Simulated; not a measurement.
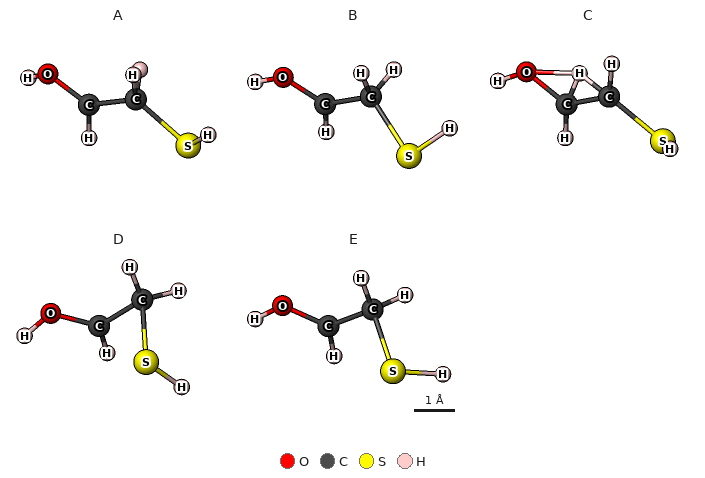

5 geometries from one relaxation of C₂H₅OS (charge +1), in shuffled order. The picture is a ball-and-stick view, seen at a tilt.

The run prepares an end point of a later path (hydrogen shift) calculation, from a guessed geometry.

The calculation used RKS PBE/def2-SVP. Set-up: no spin polarisation; force threshold 0.02 eV/Å; at most 50 steps.

Put them in the order of the run, from the start to the converged end.

Answer. C, A, B, E, D. They are steps 0, 5, 10, 15, 24, at +646.0 kJ/mol, +107.7 kJ/mol, +51.1 kJ/mol, +26.2 kJ/mol relative to the last. The energy falls by 646.0 kJ/mol in 24 geometry steps. Largest force component: 15 eV/Å at the start, 0.004 eV/Å at the end. The largest move after the best rigid fit is that of an H atom, 1.76 Å. Largest moves by element: H 1.76 Å, S 1.53 Å, C 0.54 Å, O 0.53 Å. Near-neighbour distances that change, for instance: H–O 1.362 → 3.292 Å, C–H 0.887 → 2.206 Å, C–S 2.704 → 2.251 Å, C–C 1.344 → 1.464 Å. Bonds break: C–H (0.89 → 2.21 Å). Among the angles between lasting bonds that change: C–C–H 41.1° → 117.7°, C–C–S 119.8° → 84.5°, S–C–H 148.5° → 113.6°. Cost: 34 s on 2 threads of Arm Neoverse V1, with other jobs on the host, peak memory 0.12 GiB.
